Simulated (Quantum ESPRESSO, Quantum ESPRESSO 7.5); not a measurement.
**1T-SnI2, 1 layer: a series in biaxial strain**

Aim: how the results for 1T-SnI2, 1 layer change with biaxial strain.

Method: plane-wave DFT, PBE, GBRV ultrasoft pseudopotentials, in Quantum ESPRESSO 7.5.

## (1) The structure

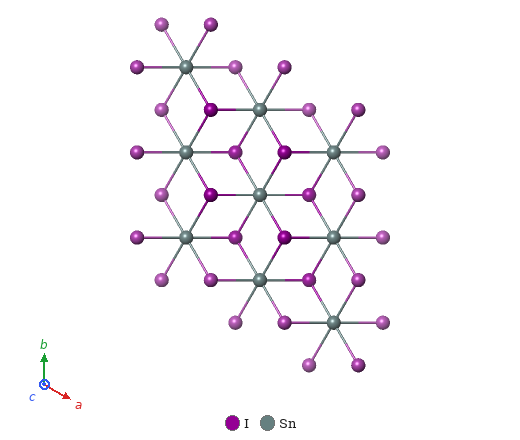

Start, viewed from above; iodine purple, tin teal. 2×2×1 cells are drawn. Some periodic images of atoms are drawn too.

The cell holds 3 atoms: 2 I and 1 Sn. Cell: a = 4.590 Å, b = 4.590 Å, c = 16.789 Å, α = 90.0°, β = 90.0°, γ = 120.0°. It derives from SnI2. Vacuum lies along c.

Set-up: Cell and atoms are first relaxed; each strained cell is then held and the atoms relax in it. A periodic run with 15 Å of vacuum in the starting cell gives the vacuum levels, and bands follow along a path.

Members -2, -1, 0, 1 and 2 took the same steps and show in the table alone.

This sheet is a model structure: its symmetry is held, and its stability is not tested here.

## (2) Variable-cell relaxation of the reference

What the set-up leaves free in this member is relaxed.

ref.relax.in

```
&control
  prefix = 'ref.relax'
  outdir = './out'
  pseudo_dir = './pseudo'
  nstep = 80
  forc_conv_thr = 0.0004
  calculation = 'vc-relax'
  etot_conv_thr = 1e-06
/
&system
  ibrav = 0
  nat = 3
  ntyp = 2
  ecutwfc = 50
  ecutrho = 250
  occupations = 'smearing'
  smearing = 'fd'
  degauss = 0.004
/
&electrons
  conv_thr = 1e-09
  mixing_beta = 0.4
  electron_maxstep = 120
  mixing_mode = 'plain'
/
&ions
/
&cell
  cell_dofree = '2Dxy'
  press_conv_thr = 0.3
/
ATOMIC_SPECIES
  I   126.9045  i_pbe_v1.uspp.F.UPF
  Sn  118.7100  sn_pbe_v1.4.uspp.F.UPF
CELL_PARAMETERS angstrom
  4.59000000000000 0.00000000000000 0.00000000000000
  -2.29500000000000 3.97505660337057 0.00000000000000
  0.00000000000000 0.00000000000000 16.78885438199983
ATOMIC_POSITIONS crystal
  I   0.666666666700 0.333333333300 0.446724941997
  Sn  0.000000000000 0.000000000000 0.500000000000
  I   0.333333333300 0.666666666700 0.553275058003
K_POINTS automatic
  6 6 1 0 0 0
```

The run is started by

```bash
OMP_NUM_THREADS=1 mpirun -n 4 pw.x -nk 2 -in ref.relax.in > ref.relax.out
```

The log of the run:

```text
Program PWSCF v.7.5 starts
[citation notice left out]

     Parallel version (MPI & OpenMP), running on       4 processor cores
     Number of MPI processes:                 4
     Threads/MPI process:                     1

     MPI processes distributed on     1 nodes
[...]
Current dimensions of program PWSCF are:
     Max number of different atomic species (ntypx) = 10
     Max number of k-points (npk) =  40000
     Max angular momentum in pseudopotentials (lmaxx) =  4
     Message from routine setup:
     using ibrav=0 with symmetry is DISCOURAGED, use correct ibrav instead

     K-points division:     npool     =       2
     R & G space division:  proc/nbgrp/npool/nimage =       2
     Subspace diagonalization in iterative solution of the eigenvalue problem:
     a serial algorithm will be used

     Parallelization info
     --------------------
     sticks:   dense  smooth     PW     G-vecs:    dense   smooth      PW
     Min         642     519    150                68938    49443    7548
     Max         643     520    151                68957    49454    7553
     Sum        1285    1039    301               137895    98897   15101

     Using Slab Decomposition

     bravais-lattice index     =            0
     lattice parameter (alat)  =       8.6738  a.u.
     unit-cell volume          =    2067.1580 (a.u.)^3
     number of atoms/cell      =            3
     number of atomic types    =            2
     number of electrons       =        28.00
     number of Kohn-Sham states=           18
     kinetic-energy cutoff     =      50.0000  Ry
     charge density cutoff     =     250.0000  Ry
     scf convergence threshold =      1.0E-09
     mixing beta               =       0.4000
     number of iterations used =            8  plain     mixing
     energy convergence thresh.=      1.0E-06
     force convergence thresh. =      4.0E-04
     press convergence thresh. =      3.0E-01
     Exchange-correlation=  SLA  PW   PBX  PBC
                           (   1   4   3   4   0   0   0)
     nstep                     =           80

     celldm(1)=   8.673843  celldm(2)=   0.000000  celldm(3)=   0.000000
     celldm(4)=   0.000000  celldm(5)=   0.000000  celldm(6)=   0.000000

     crystal axes: (cart. coord. in units of alat)
               a(1) = (   1.000000   0.000000   0.000000 )
               a(2) = (  -0.500000   0.866025   0.000000 )
               a(3) = (   0.000000   0.000000   3.657702 )

     reciprocal axes: (cart. coord. in units 2 pi/alat)
               b(1) = (  1.000000  0.577350 -0.000000 )
               b(2) = (  0.000000  1.154701  0.000000 )
               b(3) = (  0.000000 -0.000000  0.273396 )

     PseudoPot. # 1 for I  read from file:
     ./pseudo/i_pbe_v1.uspp.F.UPF
     Pseudo is Ultrasoft + core correction, Zval =  7.0
     Generated by new atomic code, or converted to UPF format
     Using radial grid of  893 points,  6 beta functions with:
                l(1) =   0
                l(2) =   0
                l(3) =   1
                l(4) =   1
                l(5) =   2
                l(6) =   2
     Q(r) pseudized with  8 coefficients,  rinner =    1.500   1.500   1.500
                                                       1.500   1.500

     PseudoPot. # 2 for Sn read from file:
     ./pseudo/sn_pbe_v1.4.uspp.F.UPF
     Pseudo is Ultrasoft + core correction, Zval = 14.0
     Generated by new atomic code, or converted to UPF format
     Using radial grid of  891 points,  6 beta functions with:
                l(1) =   0
                l(2) =   0
                l(3) =   1
                l(4) =   1
                l(5) =   2
                l(6) =   2
     Q(r) pseudized with  8 coefficients,  rinner =    1.350   1.350   1.350
                                                       1.350   1.350

     atomic species   valence    mass     pseudopotential
     I                 7.00   126.90450     I ( 1.00)
     Sn               14.00   118.71000     Sn( 1.00)

     12 Sym. Ops., with inversion, found

   Cartesian axes

     site n.     atom                  positions (alat units)
         1        I      tau(   1) = (   0.5000000   0.2886751   1.6339869  )
         2        Sn     tau(   2) = (   0.0000000   0.0000000   1.8288512  )
         3        I      tau(   3) = (  -0.0000000   0.5773503   2.0237156  )

     number of k points=     7  Fermi-Dirac smearing, width (Ry)=  0.0040
                       cart. coord. in units 2pi/alat
        k(    1) = (   0.0000000   0.0000000   0.0000000), wk =   0.0555556
        k(    2) = (   0.0000000   0.1924501   0.0000000), wk =   0.3333333
        k(    3) = (   0.0000000   0.3849002   0.0000000), wk =   0.3333333
        k(    4) = (   0.0000000  -0.5773503   0.0000000), wk =   0.1666667
        k(    5) = (   0.1666667   0.2886751   0.0000000), wk =   0.3333333
        k(    6) = (   0.1666667   0.4811252   0.0000000), wk =   0.6666667
        k(    7) = (   0.3333333   0.5773503   0.0000000), wk =   0.1111111

     Dense  grid:   137895 G-vectors     FFT dimensions: (  45,  45, 160)

     Smooth grid:    98897 G-vectors     FFT dimensions: (  40,  40, 144)

     Estimated max dynamical RAM per process >     166.40 MB

     Estimated total dynamical RAM >     631.92 MB

     Check: negative core charge=   -0.000002

     Initial potential from superposition of free atoms

     starting charge      26.9997, renormalised to      28.0000

     negative rho (up, down):  2.751E-04 0.000E+00
     Starting wfcs are   17 randomized atomic wfcs +    1 random wfcs

     total cpu time spent up to now is        1.1 secs

     per-process dynamical memory:    57.6 Mb

     Self-consistent Calculation

     iteration #  1     ecut=    50.00 Ry     beta= 0.40
     Davidson diagonalization with overlap
     ethr =  1.00E-02,  avg # of iterations =  7.4

     Threshold (ethr) on eigenvalues was too large:
     Diagonalizing with lowered threshold

     Davidson diagonalization with overlap
     ethr =  9.28E-04,  avg # of iterations =  2.0

     negative rho (up, down):  2.665E-04 0.000E+00

     total cpu time spent up to now is        3.5 secs

     total energy              =    -290.33732578 Ry
     estimated scf accuracy    <       0.30211053 Ry

     iteration #  2     ecut=    50.00 Ry     beta= 0.40
[...]
negative rho (up, down):  2.772E-04 0.000E+00

[...]
total energy              =    -290.38679337 Ry
     estimated scf accuracy    <       0.01508747 Ry

     iteration #  3     ecut=    50.00 Ry     beta= 0.40
[...]
per-process dynamical memory:    65.1 Mb

     Self-consistent Calculation

     iteration #  1     ecut=    50.00 Ry     beta= 0.40
     Davidson diagonalization with overlap
     c_bands:  1 eigenvalues not converged
     ethr =  1.00E-06,  avg # of iterations = 11.0

     negative rho (up, down):  3.851E-04 0.000E+00

     total cpu time spent up to now is       36.9 secs

     total energy              =    -290.54395744 Ry
     estimated scf accuracy    <       0.00067365 Ry

[...]
iteration #  9     ecut=    50.00 Ry     beta= 0.40
[...]
negative rho (up, down):  3.639E-04 0.000E+00

[...]
End of self-consistent calculation

[...]
the Fermi energy is    -0.7906 ev

!    total energy              =    -290.54408124 Ry
     estimated scf accuracy    <          6.8E-10 Ry
     smearing contrib. (-TS)   =      -0.00000008 Ry
     internal energy E=F+TS    =    -290.54408115 Ry

     The total energy is F=E-TS. E is the sum of the following terms:
     one-electron contribution =    -549.54415412 Ry
     hartree contribution      =     282.38917443 Ry
     xc contribution           =    -140.05342059 Ry
     ewald contribution        =     116.66431911 Ry

     convergence has been achieved in   9 iterations

     negative rho (up, down):  3.639E-04 0.000E+00

     Forces acting on atoms (cartesian axes, Ry/au):

     atom    1 type  1   force =     0.00000000   -0.00000000   -0.09525326
     atom    2 type  2   force =    -0.00000000    0.00000000    0.00000000
     atom    3 type  1   force =    -0.00000000    0.00000000    0.09525326

     Total force =     0.134708     Total SCF correction =     0.000032

     Computing stress (Cartesian axis) and pressure

     negative rho (up, down):  3.639E-04 0.000E+00
          total   stress  (Ry/bohr**3)                   (kbar)     P=       37.48
   0.00030064  -0.00000000   0.00000000           44.23       -0.00        0.00
  -0.00000000   0.00030064   0.00000000           -0.00       44.23        0.00
  -0.00000000  -0.00000000   0.00016305           -0.00       -0.00       23.98

     Energy error            =      6.7E-02 Ry
     Gradient error          =      9.5E-02 Ry/Bohr
     Cell gradient error     =      4.4E+01 kbar

     number of scf cycles    =   3
     number of bfgs steps    =   2

     enthalpy           old  =    -290.4772721291 Ry
     enthalpy           new  =    -290.5440812383 Ry

     CASE: enthalpy          _new < enthalpy          _old

     new trust radius        =       0.2707889866 bohr
     new conv_thr            =       0.0000000010 Ry

     new unit-cell volume =   2306.37182 a.u.^3 (   341.76904 Ang^3 )
     density =      1.80994 g/cm^3

CELL_PARAMETERS (angstrom)
   4.848311488   0.000000000   0.000000000
  -2.424155744   4.198760914   0.000000000
   0.000000000   0.000000000  16.788854382

ATOMIC_POSITIONS (crystal)
I                0.6666666667        0.3333333333        0.4273268778
Sn              -0.0000000000        0.0000000000        0.5000000000
I                0.3333333333        0.6666666667        0.5726731222

[...]
NEW-OLD atomic charge density approx. for the potential
     New effective cutoffs (rho, wfc):  249.17   49.79

     Check: negative core charge=   -0.000001

     negative rho (up, down):  3.946E-04 0.000E+00

     total cpu time spent up to now is       50.5 secs

     per-process dynamical memory:    65.1 Mb

[...]
!    total energy              =    -290.60582070 Ry
[...]
Total force =     0.081123     Total SCF correction =     0.000056
[...]
number of bfgs steps    =   3
[...]
new trust radius        =       0.3411460435 bohr
[...]
!    total energy              =    -290.63984627 Ry
[...]
Total force =     0.032112     Total SCF correction =     0.000041
[...]
number of bfgs steps    =   4
[...]
new trust radius        =       0.1522222113 bohr
[...]
!    total energy              =    -290.64431653 Ry
[...]
Total force =     0.015572     Total SCF correction =     0.000029
[...]
number of bfgs steps    =   5
[...]
new trust radius        =       0.0654077174 bohr
[...]
!    total energy              =    -290.64505528 Ry
[...]
Total force =     0.009735     Total SCF correction =     0.000017
[...]
number of bfgs steps    =   6
[...]
new trust radius        =       0.0503136101 bohr
[...]
!    total energy              =    -290.64566059 Ry
[...]
Total force =     0.006281     Total SCF correction =     0.000005
[...]
number of bfgs steps    =   7
[...]
new trust radius        =       0.0553449711 bohr
[...]
!    total energy              =    -290.64655714 Ry
[...]
Total force =     0.003274     Total SCF correction =     0.000003
[...]
number of bfgs steps    =   8
[...]
new trust radius        =       0.0830174566 bohr
[...]
!    total energy              =    -290.64818074 Ry
[...]
Total force =     0.000519     Total SCF correction =     0.000001
[...]
number of bfgs steps    =   9
[...]
new trust radius        =       0.1245261849 bohr
[...]
!    total energy              =    -290.65089832 Ry
[...]
Total force =     0.005170     Total SCF correction =     0.000000
[...]
number of bfgs steps    =  10
[...]
new trust radius        =       0.1867892774 bohr
[...]
!    total energy              =    -290.65472320 Ry
[...]
Total force =     0.010924     Total SCF correction =     0.000012
[...]
number of bfgs steps    =  11
[...]
new trust radius        =       0.2801839161 bohr
[...]
!    total energy              =    -290.65898009 Ry
[...]
Total force =     0.016358     Total SCF correction =     0.000009
[...]
number of bfgs steps    =  12
[...]
new trust radius        =       0.3591722073 bohr
[...]
!    total energy              =    -290.66225445 Ry
[...]
Total force =     0.016598     Total SCF correction =     0.000013
[...]
number of bfgs steps    =  13
[...]
new trust radius        =       0.0724343299 bohr
[...]
!    total energy              =    -290.66384274 Ry
[...]
Total force =     0.008286     Total SCF correction =     0.000012
[...]
number of bfgs steps    =  14
[...]
new trust radius        =       0.0968890106 bohr
[...]
Self-consistent Calculation

     iteration #  1     ecut=    50.00 Ry     beta= 0.40
     Davidson diagonalization with overlap
     ethr =  1.00E-06,  avg # of iterations =  7.0

     negative rho (up, down):  1.801E-04 0.000E+00

     total cpu time spent up to now is      231.4 secs

     total energy              =    -290.66425217 Ry
     estimated scf accuracy    <       0.00032458 Ry

     iteration #  2     ecut=    50.00 Ry     beta= 0.40
[...]
negative rho (up, down):  1.742E-04 0.000E+00

[...]
total energy              =    -290.66
[key lines of the parts left out:]
the Fermi energy is    -0.7643 ev
convergence has been achieved in  11 iterations
```

The job ended after 4.9 min (4 MPI ranks of Arm Neoverse V1, shared host; peak memory 0.77 GiB; 19 min of CPU time).

Relaxation path:

```
step  energy less that of the first step (eV)  largest force (eV/Å)  volume (Å³)
   1                                   0.0000                4.2196       306.32
   2                                  -1.1793                3.2845       316.61
   3                                  -2.0883                2.4491       327.08
   4                                  -2.9283                1.4748       341.77
   5                                  -3.3913                0.5838       359.01
   6                                  -3.4521                0.2831       365.57
   7                                  -3.4621                0.1770       367.27
   8                                  -3.4704                0.1142       367.16
   9                                  -3.4826                0.0595       365.66
  10                                  -3.5047                0.0094       361.82
  11                                  -3.5416                0.0940       354.00
  12                                  -3.5937                0.1986       340.60
  13                                  -3.6516                0.2974       320.99
  14                                  -3.6961                0.3018       296.69
  15                                  -3.7177                0.1506       294.35
  16                                  -3.7245                0.0112       295.37
  17                                  -3.7245                0.0003       295.32
  18                                  -3.7245                0.0001       295.36
  19                                  -3.7110                0.0006       295.36
```

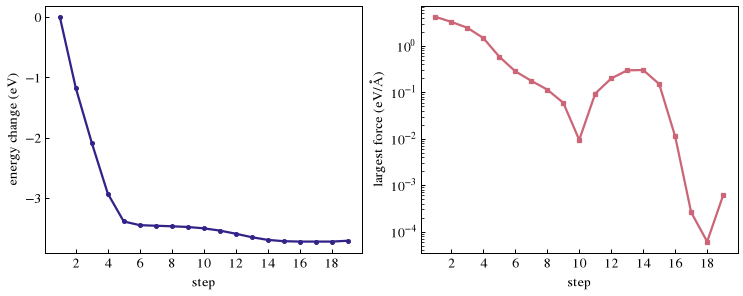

Energy and largest force along the relaxation.

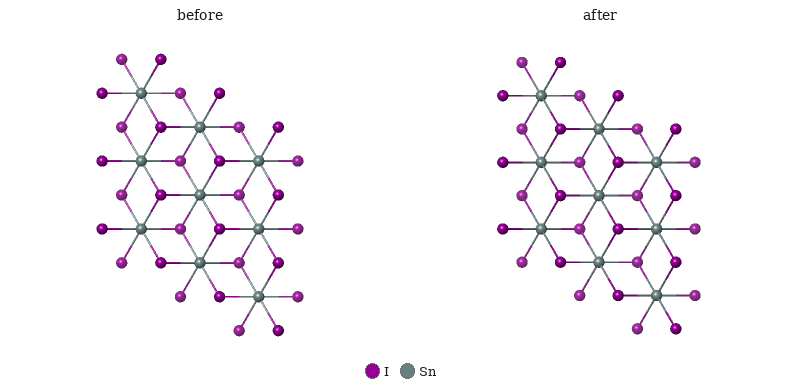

The structure before and after the relaxation, drawn at the same scale.

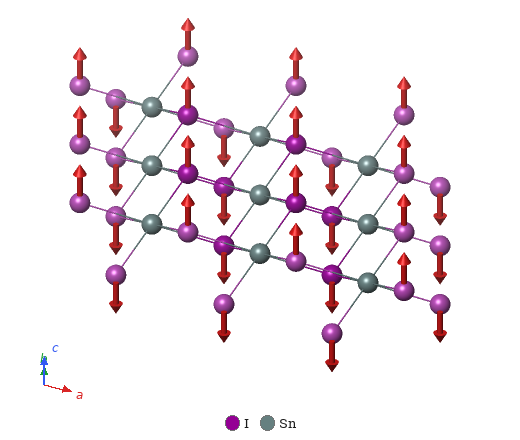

Displacements in the relaxation, exaggerated, measured against the changing cell; the longest in the cell stands for 0.99 Å. 2×2×1 cells are drawn. Some periodic images of atoms are drawn too.

```
cell as run  before  after  change
      a (Å)   4.590  4.507  -1.8 %
      b (Å)   4.590  4.507  -1.8 %
```

The atoms that moved most (Å, along periodic axes as changes of fractional coordinates times the final cell, across vacuum about the mean position):

```
atom     dx     dy      dz  length
  I3  0.000  0.000   0.988   0.988
  I1  0.000  0.000  -0.988   0.988
```

Final coordinates:

```cif
data_structure
_symmetry_space_group_name_H-M 'P 1'
_symmetry_Int_Tables_number 1
_cell_length_a 4.5071
_cell_length_b 4.5071
_cell_length_c 16.7889
_cell_angle_alpha 90.000
_cell_angle_beta 90.000
_cell_angle_gamma 120.000
_cell_volume 295.36
loop_
_atom_site_label
_atom_site_type_symbol
_atom_site_fract_x
_atom_site_fract_y
_atom_site_fract_z
_atom_site_occupancy
I1 I 0.66667 0.33333 0.38790 1
Sn2 Sn 0.00000 0.00000 0.50000 1
I3 I 0.33333 0.66667 0.61210 1
```

 The last row is no step: it is a fresh SCF in the final cell with a new plane-wave basis, +14 meV from the row before, a sign that the cell is biased by the basis (Pulay stress).

This step gave:

| Property | Result |
| --- | --- |
| free energy | -3954.6763 eV |
| Fermi energy | -0.7888 eV |

[end of part 1 of 7]

[Logs are printed without paths, hosts, clocks, repeated set-up lines and the standing remarks that a program may print on its own settings, such as how far it seeks lower states.]

[Hosts, paths, dates, database ids (printed as entryN), source tags and the programs' standing remarks are cut or masked in the printed files.]

[Maps of the electrostatic potential energy from the unnamed code leave out the sawtooth potential of an applied field or a dipole correction, so their vacuum need not be flat; planar profiles and work functions include it.]
